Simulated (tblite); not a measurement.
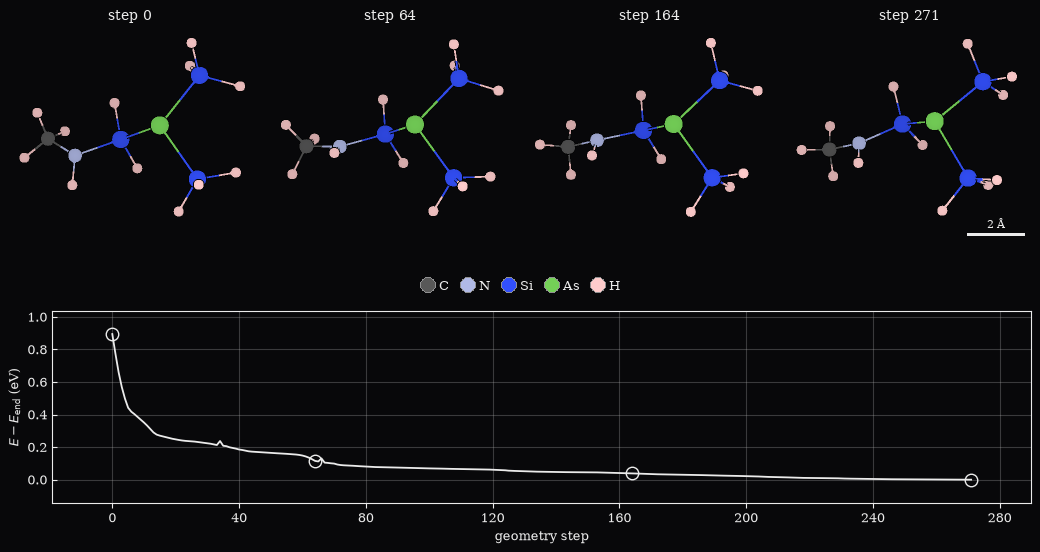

Frames of a relaxation of CH12AsNSi3, marked on the history of the run. A ball-and-stick model, seen from a free direction.

All numbers below come from tblite, GFN2-xTB geometry optimisation, gas phase. 

> What happens along the run?

The largest move after the best rigid fit is that of an H atom, 1.59 Å. By element the largest moves are H 1.59 Å, Si 0.55 Å, N 0.45 Å, C 0.38 Å, As 0.34 Å. Some distances before and after: N–Si 1.774 → 1.720 Å, H–N 1.053 → 1.010 Å, C–N 1.468 → 1.440 Å, H–Si 1.459 → 1.485 Å. Among the angles between lasting bonds that change: C–N–Si 105.8° → 122.5°, Si–As–Si 107.3° → 95.8°, Si–As–Si 108.4° → 97.4°. Among other motions, groups turn about As–Si by about 60°, As–Si by about 45°. After 271 geometry steps the energy has fallen by 0.895 eV. The run took 4.3 s on 1 thread of Arm Neoverse N1, with other jobs on the host. From step 0 to 64: an H atom moves most (1.45 Å), energy −0.779 eV. From step 64 to 164: an H atom moves most (1.06 Å), energy −0.077 eV. From step 164 to 271: an H atom moves most (0.98 Å), energy −0.038 eV.

| step | E − E(0), eV |
| --- | --- |
| 0 | 0.0000 |
| 1 | -0.1215 |
| 2 | -0.2350 |
| 3 | -0.3257 |
| 4 | -0.3969 |
| 5 | -0.4527 |
| 6 | -0.4771 |
| 7 | -0.4922 |
| 8 | -0.5090 |
| 9 | -0.5266 |
| 10 | -0.5436 |
| 24 | -0.6576 |
| 37 | -0.6957 |
| 51 | -0.7315 |
| 65 | -0.7826 |
| 79 | -0.8128 |
| 92 | -0.8214 |
| 106 | -0.8279 |
| 120 | -0.8334 |
| 134 | -0.8454 |
| 147 | -0.8488 |
| 161 | -0.8544 |
| 175 | -0.8623 |
| 189 | -0.8683 |
| 202 | -0.8739 |
| 216 | -0.8823 |
| 230 | -0.8870 |
| 244 | -0.8917 |
| 257 | -0.8930 |
| 271 | -0.8946 |
